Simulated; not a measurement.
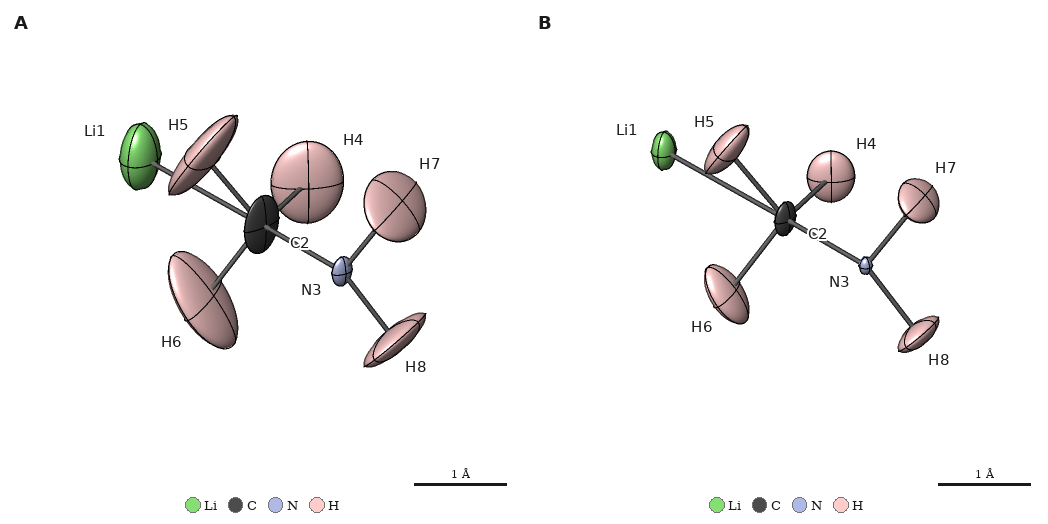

Displacement ellipsoids at the 50 % level, from the internal vibrations of the free molecule (harmonic, no overall translation or rotation; no half-axis is drawn under 0.075 Å). Charge +1, singlet. Vibrations computed with RKS PBE0-D4/def2-TZVP. One panel is for 298 K, the other for 900 K.

> Which panel is for 900 K?

A.

> How much does the mean-square displacement of C2 grow, and why?

U_eq goes from 0.0093 to 0.0264 Å², a factor of 2.9. Modes below kT (626 cm⁻¹ at 900 K) grow about in proportion to T, and the lowest lies at 111 cm⁻¹; the mean-square amplitude of a mode is its zero-point value times coth(ħω/2kT), which comes close to 1 only above about 3kT.

Cost: the PBE0-D4/def2-TZVP vibrational analysis behind this (8 atoms in its input) needed 60 s of wall time on 2 threads of Intel Xeon Platinum 8375C. The host was shared, so the time is rough. The program was a development build.
